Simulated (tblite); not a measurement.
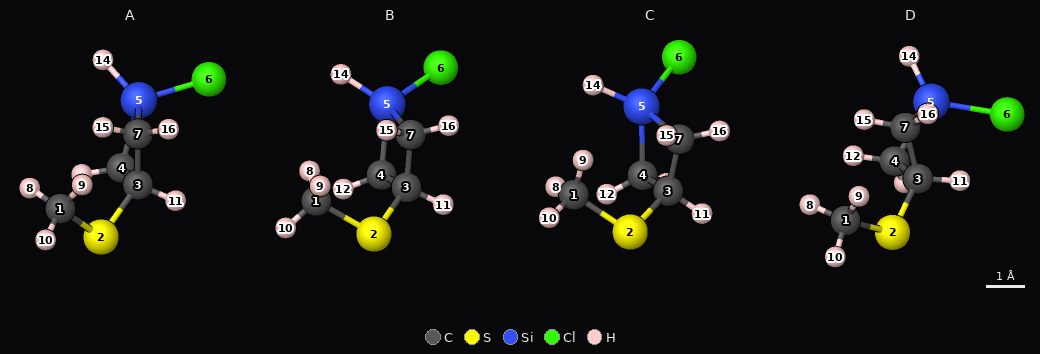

4 geometries from one relaxation of C$_{4}$H$_{9}$ClSSi, in shuffled order. Style: ball-and-stick. Shown from a free direction.

Theory: GFN2-xTB geometry optimisation, gas phase in tblite 0.8.0. 

Q: Put them in the order of the run, from the start to the converged end.

A: D, A, B, C. They are steps 0, 36, 81, 151, at +37.2 kcal/mol, +3.58 kcal/mol, +0.88 kcal/mol relative to the last. Over 151 geometry steps the energy falls by 37.2 kcal/mol. The Cl atom moves most after the best rigid fit: 2.39 Å. Largest moves by element: Cl 2.39 Å, H 2.14 Å, C 0.98 Å, Si 0.92 Å, S 0.43 Å. Among the contacts that change: Cl–Si 2.075 → 2.014 Å, C–S 1.763 → 1.821 Å, C–Si 1.871 → 1.912 Å, C–H 1.130 → 1.090 Å. Bond angles that change, for instance: C–C–C 86.7° → 100.6°, C–S–C 115.6° → 102.5°, S–C–H 114.3° → 102.3°. Groups turn about C–C by about 60°, C–Si by about 50°, C–Si by about 50°. Cost: 1.3 s on 1 thread of Arm Neoverse V1, with other jobs on the host.
